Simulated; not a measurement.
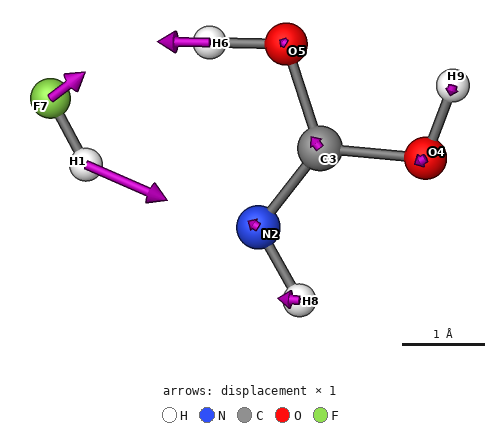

A relaxation of CH4FNO2. The starting structure is drawn; purple arrows show the displacements, at their true length. The two geometries are superimposed by the best rigid fit.

A ball-and-stick model, seen at a tilt.

The run was meant to prepare an end point of a later path (reaction) calculation, from a guessed geometry; whether the relaxed structure still is that end point isn't judged here.

The calculation used RKS PBE-D4/def2-SVP. Set-up: no spin polarisation; force threshold 0.03 eV/Å; at most 50 steps.

Which element moves most?

Hydrogen: up to 1.13 Å, against 0.58 Å for fluorine.

What did the optimiser do to the structure, and how much energy did it gain?

After 20 accepted moves (22 points after the start) the energy has fallen by 1.078 eV. Largest force component: 1.5 eV/Å at the start, 0.012 eV/Å at the end. The line search rejected the trial steps at points 4, 17 of the run, counted from 0. The atom that moves furthest after the best rigid fit is H1 (1.13 Å). By element the largest moves are H 1.13 Å, F 0.58 Å, C 0.19 Å, O 0.17 Å, N 0.16 Å. Near-neighbour distances that change, for instance: H1–N2 2.305 → 1.031 Å, H6–F7 2.171 → 0.981 Å, H1–F7 0.922 → 1.880 Å, O5–H6 0.978 → 1.568 Å. New bonds form: H1–N2 (2.30 → 1.03 Å), H6–F7 (2.17 → 0.98 Å). Bonds break: H1–F7 (0.92 → 1.88 Å), O5–H6 (0.98 → 1.57 Å). Among the angles between lasting bonds that change: N2–C3–O4 125.1° → 113.8°, C3–N2–H8 111.3° → 121.6°, O4–C3–O5 111.6° → 121.8°.

Timing: the PBE-D4/def2-SVP relaxation behind this (9 atoms in its input) took 42 s (wall time) on 2 threads of Arm Neoverse V1, with a peak memory of 0.14 GiB. Command: `dft run input.yaml --threads 2 --pin off --max-ram 3072MiB --backend cpu --events-out ev --progress --plain --runs-dir out`. The host was shared, so the time is rough. The program was a development build.
